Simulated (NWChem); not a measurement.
**Run report: CH$_{2}$BN (charge −1), single-point calculation (part 1 of 2)**

The run: single-point calculation of CH$_{2}$BN (BH2(CN)), charge −1, multiplicity 2. Method and program: PW91/STO-6G, UKS (NWChem 7.3.0).

The geometry is that of the parent species in another charge or spin state. The geometry comes from this level: GFN2-xTB.

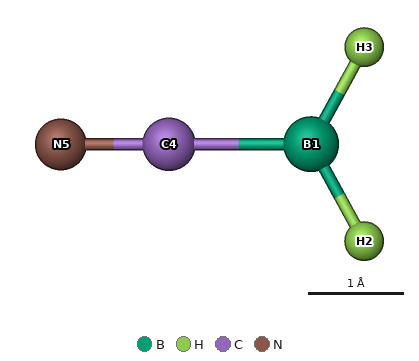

Figure 1. The structure (ball-and-stick view, seen on its broad side; atoms are numbered from 1 in the order of the input).

The input:
```
echo
start ch2bn
memory stack 880 mb heap 220 mb global 1100 mb
charge -1

geometry units bohr noautosym nocenter noautoz
   B   0.57398541  0.99694391  0.01606267
   H   2.77574312  0.95618252  0.11020883
   H  -0.56364861  2.88372207 -0.05096591
   C  -0.85164287 -1.47702884 -0.02277120
   N  -1.93443704 -3.35981967 -0.05253439
end

basis cartesian
   * library STO-6G
end

dft
   xc xperdew91 perdew91
   mult 2
   grid fine
   maxiter 150
   print medium
end

esp
   restrain
   recalculate
end

task dft energy
task esp
```

Run on 1 thread of Intel Xeon @ 2.50GHz (Skylake/Cascade Lake), 64 GiB of memory available, shared host.

Launched with:
```bash
nwchem ch2bn.nw > ch2bn.out
```

What the program printed:
```
============================== echo of input deck ==============================
echo
start ch2bn
memory stack 880 mb heap 220 mb global 1100 mb
charge -1

geometry units bohr noautosym nocenter noautoz
   B   0.57398541  0.99694391  0.01606267
   H   2.77574312  0.95618252  0.11020883
   H  -0.56364861  2.88372207 -0.05096591
   C  -0.85164287 -1.47702884 -0.02277120
   N  -1.93443704 -3.35981967 -0.05253439
end

basis cartesian
   * library STO-6G
end

dft
   xc xperdew91 perdew91
   mult 2
   grid fine
   maxiter 150
   print medium
end

esp
   restrain
   recalculate
end

task dft energy
task esp
================================================================================

             Northwest Computational Chemistry Package (NWChem) 7.3.0
             --------------------------------------------------------

           Job information
           ---------------

    nwchem branch   = 7.3.0
    use scalapack   = T
    input           = ch2bn.nw
    prefix          = ch2bn.
    data base       = ./ch2bn.db
    status          = startup
    nproc           =        1

           Memory information
           ------------------

    heap     =     28835834 doubles =      220.0 Mbytes
    stack    =    115343359 doubles =      880.0 Mbytes
    global   =    144179200 doubles =     1100.0 Mbytes (distinct from heap & stack)
    total    =    288358393 doubles =     2200.0 Mbytes
    verify   = yes
    hardfail = no

           Directory information
           ---------------------

  0 permanent = .
  0 scratch   = .

                                NWChem Input Module
                                -------------------

                             Geometry "geometry" -> ""
                             -------------------------

 Output coordinates in a.u. (scale by  1.000000000 to convert to a.u.)

  No.       Tag          Charge          X              Y              Z
 ---- ---------------- ---------- -------------- -------------- --------------
    1 B                    5.0000     0.57398541     0.99694391     0.01606267
    2 H                    1.0000     2.77574312     0.95618252     0.11020883
    3 H                    1.0000    -0.56364861     2.88372207    -0.05096591
    4 C                    6.0000    -0.85164287    -1.47702884    -0.02277120
    5 N                    7.0000    -1.93443704    -3.35981967    -0.05253439

      Atomic Mass
      -----------

      B                 11.009310
      H                  1.007825
      C                 12.000000
      N                 14.003070

 Effective nuclear repulsion energy (a.u.)      46.5350063481

            Nuclear Dipole moment (a.u.)
            ----------------------------
        X                 Y               Z
 ---------------- ---------------- ----------------
   -13.5688949400   -23.5562865900    -0.3648116600

            XYZ format geometry
            -------------------
     5
 geometry
 B                     0.30374002     0.52756004     0.00850000
 H                     1.46886011     0.50599004     0.05832001
 H                    -0.29827002     1.52600011    -0.02697000
 C                    -0.45067003    -0.78161006    -0.01205000
 N                    -1.02366007    -1.77794013    -0.02780000

 ==============================================================================
                                internuclear distances
 ------------------------------------------------------------------------------
       center one      |      center two      | atomic units |       a.u.
 ------------------------------------------------------------------------------
    2 H                |   1 B                |     2.20415  |     2.20415
    3 H                |   1 B                |     2.20423  |     2.20423
    4 C                |   1 B                |     2.85560  |     2.85560
    5 N                |   4 C                |     2.17215  |     2.17215
 ------------------------------------------------------------------------------
                         number of included internuclear distances:          4
 ==============================================================================

 ==============================================================================
                                 internuclear angles
 ------------------------------------------------------------------------------
        center 1       |       center 2       |       center 3       |  degrees
 ------------------------------------------------------------------------------
    2 H                |   1 B                |   3 H                |   122.19
    2 H                |   1 B                |   4 C                |   118.90
    3 H                |   1 B                |   4 C                |   118.91
    1 B                |   4 C                |   5 N                |   179.95
 ------------------------------------------------------------------------------
                            number of included internuclear angles:          4
 ==============================================================================

 Summary of "ao basis" -> "" (cartesian)
 ------------------------------------------------------------------------------
       Tag                 Description            Shells   Functions and Types
 ---------------- ------------------------------  ------  ---------------------
 *                           STO-6G                   on all atoms

  perdew91 is a nonlocal functional; adding pw91lda local functional.

                                 NWChem DFT Module
                                 -----------------

                      Basis "ao basis" -> "ao basis" (cartesian)
                      -----
  [basis functions not shown]

 Summary of "ao basis" -> "ao basis" (cartesian)
 ------------------------------------------------------------------------------
       Tag                 Description            Shells   Functions and Types
 ---------------- ------------------------------  ------  ---------------------
 B                           STO-6G                  3        5   2s1p
 H                           STO-6G                  1        1   1s
 C                           STO-6G                  3        5   2s1p
 N                           STO-6G                  3        5   2s1p

 Summary of "ao basis" -> "ao basis" (cartesian)
 ------------------------------------------------------------------------------
       Tag                 Description            Shells   Functions and Types
 ---------------- ------------------------------  ------  ---------------------
 B                           STO-6G                  3        5   2s1p
 H                           STO-6G                  1        1   1s
 C                           STO-6G                  3        5   2s1p
 N                           STO-6G                  3        5   2s1p

  Caching 1-el integrals

            General Information
            -------------------
          SCF calculation type: DFT
          Wavefunction type:  spin polarized.
          No. of atoms     :     5
          No. of electrons :    21
           Alpha electrons :    11
            Beta electrons :    10
          Charge           :    -1
          Spin multiplicity:     2
          Use of symmetry is: off; symmetry adaption is: off
          Maximum number of iterations: 150
          AO basis - number of functions:    17
                     number of shells:    11
          Convergence on energy requested:  1.00D-06
          Convergence on density requested:  1.00D-05
          Convergence on gradient requested:  5.00D-04

              XC Information
              --------------
                 Perdew 1991   Exchange Functional  1.000
                Perdew 1991 Correlation Functional  1.000 non-local
            Perdew 1991 LDA Correlation Functional  1.000 local

             Grid Information
             ----------------
          Grid used for XC integration:  fine
          Radial quadrature: Mura-Knowles
          Angular quadrature: Lebedev.
          Tag              B.-S. Rad. Rad. Pts. Rad. Cut. Ang. Pts.
          ---              ---------- --------- --------- ---------
          B                   0.85       70           8.0       590
          H                   0.35       60           9.0       590
          C                   0.70       70           8.0       590
          N                   0.65       70          10.0       590
          Grid pruning is: on
          Number of quadrature shells:   330
          Spatial weights used:  Erf1

          Convergence Information
          -----------------------
          Convergence aids based upon iterative change in
          total energy or number of iterations.
          Levelshifting, if invoked, occurs when the
          HOMO/LUMO gap drops below (HL_TOL):  1.00D-02
          DIIS, if invoked, will attempt to extrapolate
          using up to (NFOCK): 10 stored Fock matrices.

                    Damping( 0%)  Levelshifting(0.5)       DIIS
                  --------------- ------------------- ---------------
          dE  on:    start            ASAP                start
          dE off:    2 iters        150 iters           150 iters

      Screening Tolerance Information
      -------------------------------
          Density screening/tol_rho:  1.00D-10
          AO Gaussian exp screening on grid/accAOfunc:  14
          CD Gaussian exp screening on grid/accCDfunc:  20
          XC Gaussian exp screening on grid/accXCfunc:  20
          Schwarz screening/accCoul:  1.00D-08

      Superposition of Atomic Density Guess
      -------------------------------------

 Sum of atomic energies:        -117.04364913

 Renormalizing density from      20.00 to     21

      Non-variational initial energy
      ------------------------------

 Total energy =    -121.181948
 1-e energy   =    -264.479403
 2-e energy   =      96.762449
 HOMO         =       0.479423
 LUMO         =       0.681530

   Time after variat. SCF:      0.2
   Time prior to 1st pass:      0.2

 Grid_pts file          = ./ch2bn.gridpts.0
 Record size in doubles =  12289        No. of grid_pts per rec  =   3070
 Max. records in memory =     71        Max. recs in file   = *********

           Memory utilization after 1st SCF pass:
           Heap Space remaining (MW):        0.00                  88
          Stack Space remaining (MW):      115.34           115343028

   convergence    iter        energy       DeltaE   RMS-Dens  Diis-err    time
 ---------------- ----- ----------------- --------- --------- ---------  ------
 d= 0,ls=0.0,diis     1   -118.2878093966 -1.65D+02  5.74D-02  1.36D-01     0.8
                                                     5.38D-02  1.56D-01
 d= 0,ls=0.0,diis     2   -117.8114622745  4.76D-01  4.96D-02  1.03D+00     1.3
                                                     4.18D-02  9.10D-01
 d= 0,ls=0.0,diis     3   -118.3693997662 -5.58D-01  1.26D-02  1.07D-02     1.8
                                                     6.58D-03  1.00D-02
 d= 0,ls=0.0,diis     4   -118.3758469444 -6.45D-03  4.74D-03  1.98D-03     2.2
                                                     2.53D-03  1.68D-03
 d= 0,ls=0.0,diis     5   -118.3775921850 -1.75D-03  6.40D-04  5.73D-05     2.7
                                                     4.01D-04  3.00D-05
  Resetting Diis
 d= 0,ls=0.0,diis     6   -118.3776311053 -3.89D-05  1.36D-04  3.36D-07     3.2
                                                     2.72D-04  5.39D-06
 d= 0,ls=0.0,diis     7   -118.3776356297 -4.52D-06  1.18D-04  5.47D-07     3.7
                                                     5.13D-05  1.02D-07
 d= 0,ls=0.0,diis     8   -118.3776345684  1.06D-06  6.43D-05  2.21D-06     4.2
                                                     6.83D-05  2.90D-06
 d= 0,ls=0.0,diis     9   -118.3776359443 -1.38D-06  2.50D-05  2.50D-08     4.7
                                                     1.68D-05  4.31D-09
 d= 0,ls=0.0,diis    10   -118.3776359683 -2.41D-08  9.65D-06  8.58D-09     5.2
                                                     5.79D-06  5.85D-09

         Total DFT energy =     -118.377635968337
      One electron energy =     -258.051779531425
           Coulomb energy =      110.792696631285
    Exchange-Corr. energy =      -17.653559416340
 Nuclear repulsion energy =       46.535006348143

 Numeric. integr. density =       20.999999962755

     Total iterative time =      5.0s

                    DFT Final Alpha Molecular Orbital Analysis
                    ------------------------------------------

 Vector    1  Occ=1.000000D+00  E=-1.364464D+01
              MO Center= -1.0D+00, -1.8D+00, -2.8D-02, r^2= 2.0D-02
   Bfn.  Coefficient  Atom+Function         Bfn.  Coefficient  Atom+Function
  ----- ------------  ---------------      ----- ------------  ---------------
    13      0.995163  5 N  s                 14      0.026368  5 N  s

 Vector    2  Occ=1.000000D+00  E=-9.535461D+00
              MO Center= -4.5D-01, -7.8D-01, -1.2D-02, r^2= 2.7D-02
   Bfn.  Coefficient  Atom+Function         Bfn.  Coefficient  Atom+Function
  ----- ------------  ---------------      ----- ------------  ---------------
     8      0.993837  4 C  s                  9      0.030368  4 C  s

 Vector    3  Occ=1.000000D+00  E=-6.029502D+00
              MO Center=  3.0D-01,  5.3D-01,  8.5D-03, r^2= 4.1D-02
   Bfn.  Coefficient  Atom+Function         Bfn.  Coefficient  Atom+Function
  ----- ------------  ---------------      ----- ------------  ---------------
     1      0.990582  1 B  s                  2      0.041667  1 B  s

 Vector    4  Occ=1.000000D+00  E=-4.978256D-01
              MO Center= -8.0D-01, -1.4D+00, -2.2D-02, r^2= 5.9D-01
   Bfn.  Coefficient  Atom+Function         Bfn.  Coefficient  Atom+Function
  ----- ------------  ---------------      ----- ------------  ---------------
    14      0.631069  5 N  s                  9      0.331865  4 C  s
    16      0.216741  5 N  py                13     -0.195492  5 N  s
    11     -0.180872  4 C  py                 8     -0.159048  4 C  s
    15      0.124641  5 N  px                10     -0.104030  4 C  px
     2      0.046911  1 B  s                  4     -0.032372  1 B  py

 Vector    5  Occ=1.000000D+00  E=-1.663271D-01
              MO Center=  5.2D-02,  9.1D-02,  1.5D-03, r^2= 1.5D+00
   Bfn.  Coefficient  Atom+Function         Bfn.  Coefficient  Atom+Function
  ----- ------------  ---------------      ----- ------------  ---------------
     2      0.454982  1 B  s                  9      0.390935  4 C  s
    11      0.257189  4 C  py                14     -0.243055  5 N  s
     1     -0.204204  1 B  s                  6      0.203692  2 H  s
     7      0.203653  3 H  s                 10      0.148127  4 C  px
     8     -0.113505  4 C  s                  4     -0.067098  1 B  py
```

Time and hardware: the NWChem run behind this (5 atoms in its input) took 6.3 s of wall time on one thread of Intel Xeon Platinum 8259CL (Skylake/Cascade Lake). The machine was shared with other jobs, which can slow a run.
